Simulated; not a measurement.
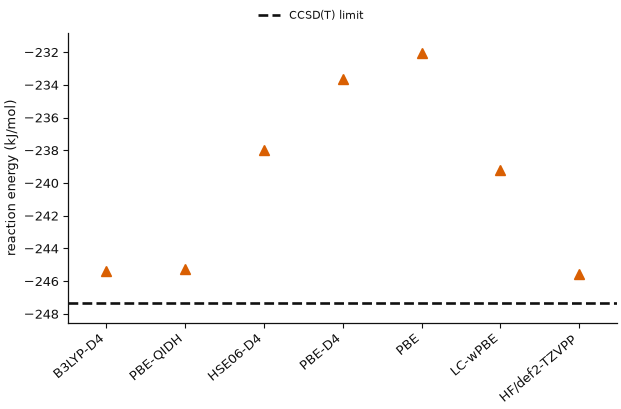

Electronic reaction energy of AlH₂Cl ([AlH2][Cl]) + CH₅BOS (COBS) → AlBH₃SOCl (SB[O][AlH][Cl]) + CH₄ (C) (SMILES in brackets) at several levels (functionals in def2-TZVPP unless a basis is named), isolated molecules at PBE0-D4 triple-zeta geometries, minima by their frequencies, no zero-point or thermal terms. The line is frozen-core CCSD(T) at the basis limit (MP2 extrapolated from triple and quadruple zeta, plus CCSD(T) less MP2 in a smaller set). PBE-QIDH holds a correlation term that converges slowly with the basis, so part of the distance to the limit is basis error. No dispersion term is added to PBE-QIDH, PBE and LC-wPBE.

**What do zero-point energy and temperature add?**

Zero-point change 2.1 kJ/mol; at 298.15 K and 1 bar the CCSD(T) limit plus thermal terms gives an enthalpy of reaction of −242.1 and a free energy of −242.3 kJ/mol (harmonic PBE0-D4 modes, ideal gas).

**Which level comes closest to the line (CCSD(T) limit), and which misses most?**

Closest HF/def2-TZVPP (−245.5 kJ/mol), against −247.3 kJ/mol; farthest PBE (−232.0 kJ/mol).

Known limits of this run: one conformer of each flexible molecule.
